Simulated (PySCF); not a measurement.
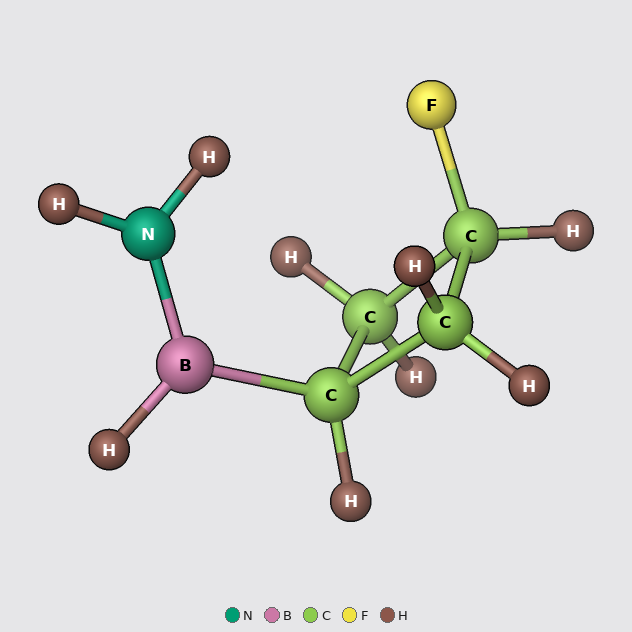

The geometry was computed by an optimisation with GFN2-xTB. No frequency run is at hand to confirm it as a minimum. Properties computed with PBE0/pcSseg-1, gas phase (PySCF 2.14.0).

Q: Estimate the dipole moment.

A: 0.16 D.

Q: Estimate the HOMO energy (Kohn–Sham orbital).

A: −7.84 eV.

Q: Give the HOMO–LUMO gap at this level.

A: 8.31 eV.

The geometry is semi-empirical. Around B such bond lengths and angles can be off by a tenth of an ångström or more and by several degrees, and values that hang on the shape move with them.

Time and hardware: the PBE0/pcSseg-1 NMR shielding run behind this took 72 s of wall time on one thread of Intel Xeon at 2.5 GHz. Shared host.
